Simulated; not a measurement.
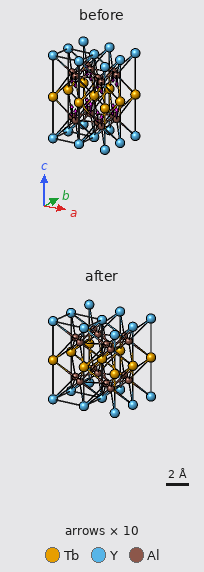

The structure of a crystal of TbYAl$_{4}$ (a generated structure, set up in P6/mmm) (coarse preliminary run) before (top) and after (bottom) a relaxation, at one scale. The purple arrows give the displacements (the part carried along by the change of the cell is left out), 10 times their true length.

The picture is a ball-and-stick view of the cell of the calculation, repeated 2 × 2 × 1 with one cell outlined, seen slightly off an axis.

These are results of an electronic-structure code, DFT PBE, scalar-relativistic, plane waves, PAW; 4f electrons in the core of a trivalent norm-conserving potential, not measurements.

Input file:
```yaml
crystal:
  lattice:
    - [3.79716322, 0.0, 0.0]
    - [-1.89858161, 3.28843981, 0.0]
    - [0.0, 0.0, 7.68114593]
  atoms:
    - { symbol: Tb, position: [0.0, 0.0, 0.5] }
    - { symbol: "Y", position: [0.0, 0.0, 0.0] }
    - { symbol: Al, position: [0.33333333, 0.66666667, 0.766554] }
    - { symbol: Al, position: [0.33333333, 0.66666667, 0.233446] }
    - { symbol: Al, position: [0.66666667, 0.33333333, 0.766554] }
    - { symbol: Al, position: [0.66666667, 0.33333333, 0.233446] }
basis:
  ecutwfc: 690
kpoints:
  mp_grid: { grid: [6, 6, 2] }
hamiltonian:
  xc: pbe
  pseudopotentials:
    kind: paw
    paw: { Tb: "pseudopotentials/pbe/nc/lanthanide_3plus/Tb.nc.paw" }
scf:
  occupations: { method: gaussian, width: 0.1 }
  lower_state_search: "off"
output:
  forces: true
  stress: true
  eigenvalues: true
relax:
  adjacent_minimum: "off"
  f_tol: 0.04
  max_steps: 70
  cell: { stress_tol: 0.4 }
```

Run as
```bash
dft run input.yaml --threads 1 --pin off --max-ram 2560MiB --backend cpu --events-out ev --progress --plain --runs-dir out
```

> What changed between the two?

The largest moves relative to the cell, 0.12 Å, are those of Al3, Al4, Al5 and Al6. Al6 goes along +c. Tb and Y stay in place. The volume changes by +33.3 %, with a = b 3.797 → 4.517 Å (+18.9 %), c 7.681 → 7.238 Å (−5.8 %). Among the contacts that change: Al3–Al5 2.192 → 2.608 Å, Y2–Al3 2.832 → 3.172 Å, Tb1–Y2 3.841 → 3.619 Å, Tb1–Al3 3.000 → 3.176 Å. The space group stays P6/mmm (No. 191). Over 7 accepted moves (9 points after the start) the energy falls by 5.771 eV per cell of the calculation. The largest force component goes from 0.74 to 0.0096 eV/Å. The pressure goes from 50.89 to −0.12 GPa. At 2 points the geometry stayed and the basis and grid were re-selected for the new cell (energy shift of 35.9 meV per cell of the calculation at most each time). The run took 50 s on 1 thread of Arm Neoverse V1, with other jobs on the host, peak memory 0.45 GiB.

Limits of the set-up: the k-point mesh may be coarse for a cell with partly filled bands.
